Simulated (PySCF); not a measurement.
## Electronic structure of C$_{6}$H$_{7}$BO$_{2}$ (phenylboronic acid) in real space

```xyz
16

O    -2.5286   -1.1955   -0.7878
B    -1.8941   -0.0011   -0.6640
O    -2.5342    1.1922   -0.7672
C    -0.3435    0.0002   -0.3881
C     0.3622    1.1960   -0.2513
C     1.7235    1.1997   -0.0096
C     2.4112    0.0026    0.1011
C     1.7296   -1.1956   -0.0321
C     0.3682   -1.1942   -0.2735
H    -3.4714   -1.1719   -0.9561
H    -3.4770    1.1673   -0.9356
H    -0.1773    2.1271   -0.3386
H     2.2523    2.1367    0.0935
H     3.4753    0.0036    0.2907
H     2.2630   -2.1318    0.0533
H    -0.1667   -2.1262   -0.3779
```

Geometry: GFN2-xTB.

All numbers below come from B3LYP/pcSseg-1, SCF density, in a chloroform solvent model, non-relativistic in PySCF 2.14.0.

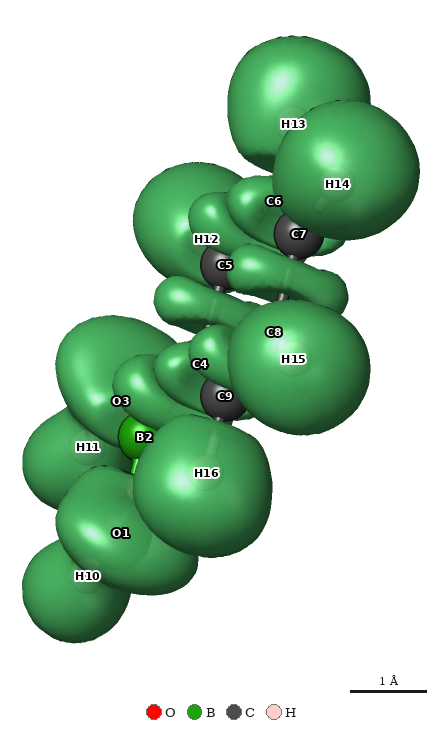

Figure 1. Isosurface of the electron localisation function at 0.75 (green), seen at an oblique angle. Only the valence region is drawn (cores and ρ < 0.01 e/Å³ removed).

> What do the ELF domains correspond to?

The surface consists of one region between bonded B–C atoms (shared pairs), six regions between bonded C–C atoms (shared pairs), five regions around hydrogen nuclei and two joined regions spread over several atoms (H, O), in which their bonds and any lone pairs are merged. Along the contacts the grid gives the following. B–O (1.36 Å): the ELF peaks at about 0.90 between the atoms: a polar covalent bond. C–C (1.38 Å): the ELF peaks at about 0.95 between the atoms; a covalent bond.

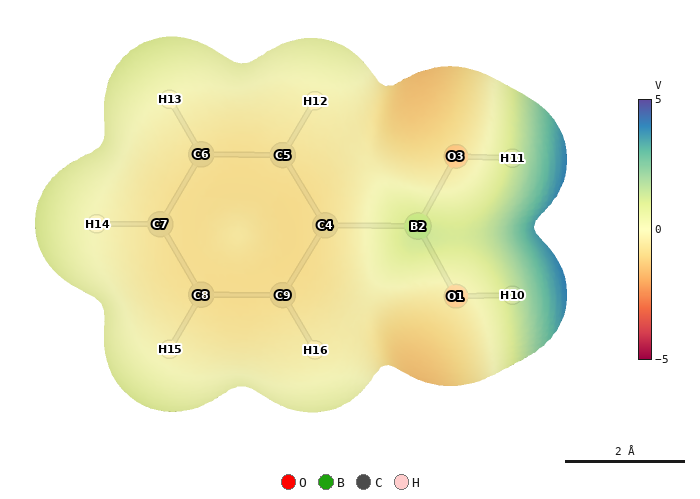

Figure 2. The electrostatic potential painted on the density surface at 0.004 e/bohr³, seen across its widest extent; red is negative and blue positive.

> Describe the electrostatic potential map.

The most negative region (about −1.5 V) lies over O1 and O3, the most positive (about +4.0 V) over H10 and H11.

> What dipole moment does the calculation give?

Its dipole moment is 2.92 D.

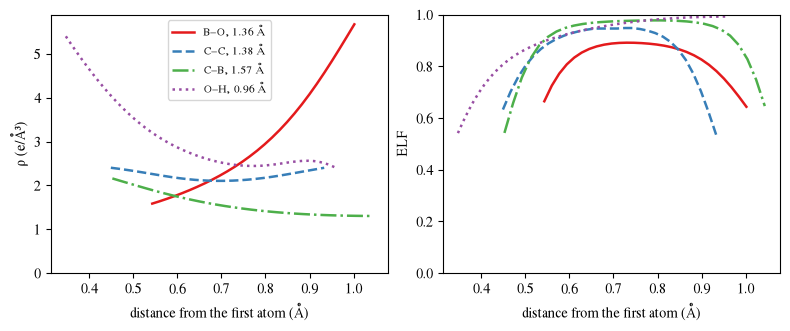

Figure 3. Total electron density and ELF along straight lines between neighbouring atoms. The curves leave out the atomic cores.

> What can be read from the curves?

B–O (1.36 Å): ρ is about 2.1 e/Å³ halfway; the ELF peaks at about 0.90 between the atoms, as expected for a polar covalent bond.
C–C (1.38 Å): ρ at the midpoint is about 2.1 e/Å³; the ELF peaks at about 0.95 between the atoms, as expected for localised, covalent bonding.
C–B (1.57 Å): the density is about 1.4 e/Å³ at the midpoint; the ELF peaks at about 1 between the atoms; localised, covalent bonding.
O–H (0.96 Å): ρ is about 3.7 e/Å³ halfway; the ELF climbs to about 1 towards the hydrogen, as it does in any bond to H; an ordinary covalent bond to hydrogen.

Time and hardware: the B3LYP/pcSseg-1 NMR shielding run behind this (16 atoms in its input) took 31 s of wall time on one thread of Arm Neoverse V1, with a peak memory of 0.96 GiB. The host was shared with other jobs.
